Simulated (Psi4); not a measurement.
SiH3SO: single-point calculation (part 1 of 2)

System: SiH3SO, multiplicity 2, SMILES O[SiH2][S].
Method: CCSD(T)/6-311G, ROHF (Psi4 1.11).

The geometry comes from this level: PBE0-D4/def2-TZVP.

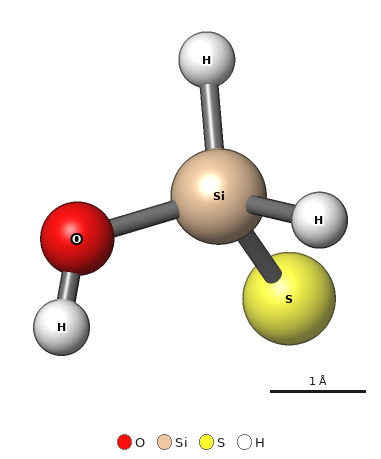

The structure (ball-and-stick view, seen at a tilt). Bond lengths as drawn: H–O 0.96 Å, H–Si 1.48 to 1.49 Å, O–Si 1.64 Å and S–Si 2.11 Å.

Input (h3ossi.inp):
```
memory 1600 MB

molecule {
  0 2
  O     -0.506200    -1.252800     0.071600
  Si     0.267300     0.188600     0.177600
  S     -0.863300     1.879100    -0.400100
  H     -0.970300    -1.452500    -0.743200
  H      1.434000     0.278400    -0.746100
  H      0.680600     0.295200     1.593900
  units angstrom
}

set basis 6-311G
set reference rohf
set scf_type pk
set freeze_core true

result, w = energy('ccsd(t)', return_wfn=True)
print_variables()
```

Run as:
```bash
psi4 -n 1 h3ossi.inp h3ossi.out
```

Output:
```
Psi4 1.11 release

   => Loading Basis Set <=

    Name: 6-311G
    Role: ORBITAL
    Keyword: BASIS

         ---------------------------------------------------------
                                   SCF
                             ROHF Reference
                        1 Threads,   1525 MiB Core
         ---------------------------------------------------------

  ==> Geometry <==

    Molecular point group: c1
    Full point group: C1

    Geometry (in Angstrom), charge = 0, multiplicity = 2:

       Center              X                  Y                   Z               Mass
    ------------   -----------------  -----------------  -----------------  -----------------
         O           -0.163442957369    -1.815449497225     0.154832703442    15.994914619570
         SI           0.610057042631    -0.374049497225     0.260832703442    27.976926534650
         S           -0.520542957369     1.316450502775    -0.316867296558    31.972071174400
         H           -0.627542957369    -2.015149497225    -0.659967296558     1.007825032230
         H            1.776757042631    -0.284249497225    -0.662867296558     1.007825032230
         H            1.023357042631    -0.267449497225     1.677132703442     1.007825032230

  Running in c1 symmetry.

  Rotational constants: A =      0.70278  B =      0.13065  C =      0.11526 [cm^-1]
  Rotational constants: A =  21068.80071  B =   3916.85911  C =   3455.35933 [MHz]
  Nuclear repulsion =  143.416103855826407

  Charge       = 0
  Multiplicity = 2
  Electrons    = 41
  Nalpha       = 21
  Nbeta        = 20

  ==> Algorithm <==

  SCF Algorithm Type is PK.
  DIIS enabled.
  MOM disabled.
  Fractional occupation disabled.
  Guess Type is SAD.
  Energy threshold   = 1.00e-08
  Density threshold  = 1.00e-08
  Integral threshold = 1.00e-12

  ==> Primary Basis <==

  Basis Set: 6-311G
    Blend: 6-311G
    Number of shells: 38
    Number of basis functions: 64
    Number of Cartesian functions: 64
    Spherical Harmonics?: true
    Max angular momentum: 1

  ==> Integral Setup <==

  Using in-core PK algorithm.
   Calculation information:
      Number of atoms:                   6
      Number of AO shells:              38
      Number of primitives:             75
      Number of atomic orbitals:        64
      Number of basis functions:        64

      Integral cutoff                 1.00e-12
      Number of threads:                 1

  Performing in-core PK
  Using 4328480 doubles for integral storage.
  We computed 218020 shell quartets total.
  Whereas there are 274911 unique shell quartets.

  ==> DiskJK: Disk-Based J/K Matrices <==

    J tasked:                  Yes
    K tasked:                  Yes
    wK tasked:                  No
    Memory [MiB]:             1144
    Schwarz Cutoff:          1E-12

  Minimum eigenvalue in the overlap matrix is 1.1583082879E-02.
  Reciprocal condition number of the overlap matrix is 2.3737446713E-03.
    Using symmetric orthogonalization.

  ==> Pre-Iterations <==

  SCF Guess: Superposition of Atomic Densities via on-the-fly atomic UHF (no occupation information).

   -------------------------
    Irrep   Nso     Nmo
   -------------------------
     A         64      64
   -------------------------
    Total      64      64
   -------------------------

  ==> Iterations <==

                        Total Energy        Delta E     RMS |[F,P]|

   @ROHF iter SAD:  -762.32490606180636   -7.62325e+02   0.00000e+00
   @ROHF iter   1:  -762.90381604936420   -5.78910e-01   5.84823e-03 DIIS
   @ROHF iter   2:  -762.99801072298897   -9.41947e-02   3.52729e-03 DIIS
   @ROHF iter   3:  -763.03404090547701   -3.60302e-02   4.60786e-04 DIIS
   @ROHF iter   4:  -763.03557229362264   -1.53139e-03   1.57915e-04 DIIS
   @ROHF iter   5:  -763.03569728640241   -1.24993e-04   4.00208e-05 DIIS
   @ROHF iter   6:  -763.03571947042656   -2.21840e-05   1.89186e-05 DIIS
   @ROHF iter   7:  -763.03573222431942   -1.27539e-05   1.45816e-05 DIIS
   @ROHF iter   8:  -763.03574644622358   -1.42219e-05   1.25378e-05 DIIS
   @ROHF iter   9:  -763.03576613945734   -1.96932e-05   1.04391e-05 DIIS
   @ROHF iter  10:  -763.03579035198618   -2.42125e-05   7.32628e-06 DIIS
   @ROHF iter  11:  -763.03580772878627   -1.73768e-05   2.70292e-06 DIIS
   @ROHF iter  12:  -763.03580909412585   -1.36534e-06   6.40291e-07 DIIS
   @ROHF iter  13:  -763.03580913403198   -3.99061e-08   1.88135e-07 DIIS
   @ROHF iter  14:  -763.03580913495944   -9.27457e-10   5.00967e-08 DIIS
   @ROHF iter  15:  -763.03580913498331   -2.38742e-11   2.05918e-08 DIIS
   @ROHF iter  16:  -763.03580913498649   -3.18323e-12   6.62551e-09 DIIS
  Energy and wave function converged.

  ==> Post-Iterations <==

    Orbital Energies [Eh]
    ---------------------

    Doubly Occupied:

       1A    -91.983899     2A    -68.870664     3A    -20.570542
       4A     -8.988578     5A     -6.669166     6A     -6.668164
       7A     -6.665777     8A     -6.219837     9A     -4.326989
      10A     -4.326069    11A     -4.325245    12A     -1.371751
      13A     -0.959831    14A     -0.771300    15A     -0.649815
      16A     -0.572270    17A     -0.566485    18A     -0.492497
      19A     -0.446988    20A     -0.401409

    Singly Occupied:

      21A     -0.230421

    Virtual:

      22A      0.117582    23A      0.130284    24A      0.166809
      25A      0.182190    26A      0.203255    27A      0.233784
      28A      0.246783    29A      0.302620    30A      0.308753
      31A      0.326962    32A      0.372333    33A      0.428693
      34A      0.500183    35A      0.568997    36A      0.611202
      37A      0.802448    38A      1.070660    39A      1.112429
      40A      1.189417    41A      1.260906    42A      1.296624
      43A      1.312539    44A      1.555940    45A      1.834680
      46A      1.852358    47A      1.919359    48A      2.485428
      49A      2.641074    50A      2.663528    51A      5.350863
      52A      5.387215    53A      5.522326    54A      5.820973
      55A      8.229355    56A     12.029292    57A     12.056401
      58A     12.098343    59A     18.275465    60A     18.283568
      61A     18.342770    62A     51.454210    63A    143.547763
      64A    192.064058

    Final Occupation by Irrep:
              A
    DOCC [    20 ]
    SOCC [     1 ]
    NA   [    21 ]
    NB   [    20 ]

  @ROHF Final Energy:  -763.03580913498649

   => Energetics <=

    Nuclear Repulsion Energy =            143.4161038558264067
    One-Electron Energy =               -1340.7458961022402946
    Two-Electron Energy =                 434.2939831114275080
    Total Energy =                       -763.0358091349864935

Computation Completed

Properties will be evaluated at   0.000000,   0.000000,   0.000000 [a0]

Properties computed using the SCF density matrix

 Multipole Moments:

 ------------------------------------------------------------------------------------
     Multipole            Electronic (a.u.)      Nuclear  (a.u.)        Total (a.u.)
 ------------------------------------------------------------------------------------

 L = 1.  Multiply by 2.5417464519 to convert [e a0] to [Debye]
 Dipole X            :         -1.7484227            2.0354972            0.2870745
 Dipole Y            :          2.2027322           -2.3884804           -0.1857482
 Dipole Z            :         -0.7456506            0.3302123           -0.4154383
 Magnitude           :                                                    0.5380550

 ------------------------------------------------------------------------------------

	total time  =          1 seconds =       0.02 minutes
 MINTS: Wrapper to libmints.

   Calculation information:
      Number of threads:                 1
      Number of atoms:                   6
      Number of AO shells:              38
      Number of SO shells:              38
      Number of primitives:             75
      Number of atomic orbitals:        64
      Number of basis functions:        64

      Number of irreps:                  1
      Integral cutoff                 1.00e-12
      Number of functions per irrep: [  64 ]

 OEINTS: Overlap, kinetic, potential, dipole, and quadrupole integrals
         stored in file 35.

      Computing two-electron integrals...done
      Computed 1683468 non-zero two-electron integrals.
        Stored in file 33.

	Wfn Parameters:
	--------------------
	Wavefunction         = CCSD_T
	Number of irreps     = 1
	Number of MOs        = 64
	Number of active MOs = 53
	AO-Basis             = NONE
	Semicanonical        = true
	Reference            = ROHF changed to UHF for semicanonical orbitals
	Print Level          = 1

	IRREP	# MOs	# FZDC	# DOCC	# SOCC	# VIRT	# FZVR
	-----	-----	------	------	------	------	------
	 A	   64	    11	    9	    1	    43	    0
	Transforming integrals...
	IWL integrals will be deleted.
	(OO|OO)...
	Presorting SO-basis two-electron integrals.
	Sorting File: SO Ints (nn|nn) nbuckets = 1
	Constructing frozen core operators
	Starting AA/AB first half-transformation.
	Sorting AA/AB half-transformed integrals.
	Starting BB first half-transformation.
	Sorting BB half-transformed integrals.
	First half integral transformation complete.
	Starting AA second half-transformation.
	Starting AB second half-transformation.
	Starting BB second half-transformation.
	Two-electron integral transformation complete.
	(OO|OV)...
	Starting AA second half-transformation.
	Starting AB second half-transformation.
	Starting BB second half-transformation.
	Two-electron integral transformation complete.
	(OO|VV)...
	Starting AA second half-transformation.
	Starting AB second half-transformation.
	Starting BB second half-transformation.
	Two-electron integral transformation complete.
	(OV|OO)...
	Starting AA/AB first half-transformation.
	Sorting AA/AB half-transformed integrals.
	Starting BB first half-transformation.
	Sorting BB half-transformed integrals.
	First half integral transformation complete.
	Starting AA second half-transformation.
	Starting AB second half-transformation.
	Starting BB second half-transformation.
	Two-electron integral transformation complete.
	(OV|OV)...
	Starting AA second half-transformation.
	Starting AB second half-transformation.
	Starting BB second half-transformation.
	Two-electron integral transformation complete.
	(OV|VV)...
	Starting AA second half-transformation.
	Starting AB second half-transformation.
	Starting BB second half-transformation.
	Two-electron integral transformation complete.
	(VV|OO)...
	Starting AA/AB first half-transformation.
	Sorting AA/AB half-transformed integrals.
	Starting BB first half-transformation.
	Sorting BB half-transformed integrals.
	First half integral transformation complete.
	Starting AA second half-transformation.
	Starting AB second half-transformation.
	Starting BB second half-transformation.
	Two-electron integral transformation complete.
	(VV|OV)...
	Starting AA second half-transformation.
	Starting AB second half-transformation.
	Starting BB second half-transformation.
	Two-electron integral transformation complete.
	(VV|VV)...
	Starting AA second half-transformation.
	Starting AB second half-transformation.
	Starting BB second half-transformation.
	Two-electron integral transformation complete.
	Frozen core energy     =   -842.21022885029947

	Size of irrep 0 of <AB|CD> integrals:      0.815 (MW) /      6.523 (MB)
	Total:                                     0.815 (MW) /      6.523 (MB)

	Size of irrep 0 of <ab|cd> integrals:      0.895 (MW) /      7.159 (MB)
	Total:                                     0.895 (MW) /      7.159 (MB)

	Size of irrep 0 of <Ab|Cd> integrals:      3.580 (MW) /     28.637 (MB)
	Total:                                     3.580 (MW) /     28.637 (MB)

	Size of irrep 0 of <IA|BC> integrals:      0.795 (MW) /      6.361 (MB)
	Total:                                     0.795 (MW) /      6.361 (MB)

	Size of irrep 0 of <ia|bc> integrals:      0.767 (MW) /      6.133 (MB)
	Total:                                     0.767 (MW) /      6.133 (MB)

	Size of irrep 0 of <Ia|Bc> integrals:      0.832 (MW) /      6.660 (MB)
	Total:                                     0.832 (MW) /      6.660 (MB)

	Size of irrep 0 of <iA|bC> integrals:      0.732 (MW) /      5.858 (MB)
	Total:                                     0.732 (MW) /      5.858 (MB)
```

The Psi4 run behind this (6 atoms in its input) needed 16 s on one thread of Intel Xeon 6975P-C (Granite Rapids). The host was shared, so the time is rough.
